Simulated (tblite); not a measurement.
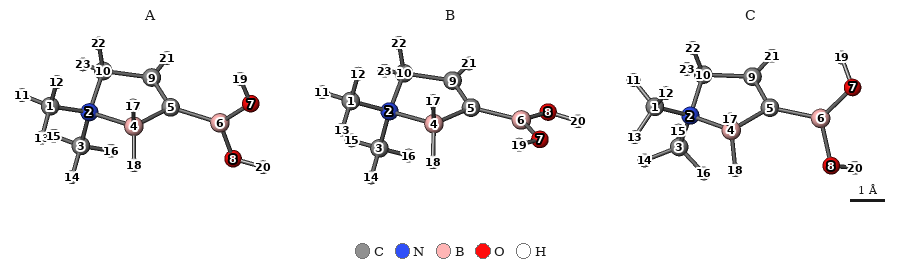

3 geometries from one relaxation of C5H13B2NO2, in shuffled order. Style: ball-and-stick. Shown face on.

The calculation used tblite 0.8.0, GFN2-xTB geometry optimisation, gas phase. 

**Put them in the order of the run, from the start to the converged end.**

C, A, B. They are steps 0, 111, 208, at +192.7 kJ/mol, +7.94 kJ/mol relative to the last. The energy falls by 192.7 kJ/mol in 208 geometry steps. The atom that moves furthest after the best rigid fit is H19 (3.02 Å). By element the largest moves are H 3.02 Å, O 2.01 Å, C 0.25 Å, B 0.25 Å, N 0.14 Å. Some distances before and after: N2–B4 1.540 → 1.660 Å, B6–O8 1.471 → 1.358 Å, B6–O7 1.480 → 1.369 Å, O7–H19 0.999 → 0.956 Å. Among the angles between lasting bonds that change: C5–B4–H18 107.1° → 116.7°, B6–O7–H19 104.3° → 113.2°, C5–B6–O8 114.2° → 121.2°. Groups turn about C5–B6 by about 105°, B6–O8 by about 60°, N2–C3 by about 55°.

The GFN2-xTB geometry optimisation behind this (23 atoms in its input) needed 5.7 s (wall time) on one thread of Intel Xeon at 2.5 GHz, with a peak memory of 0.18 GiB. The host was shared with other jobs.
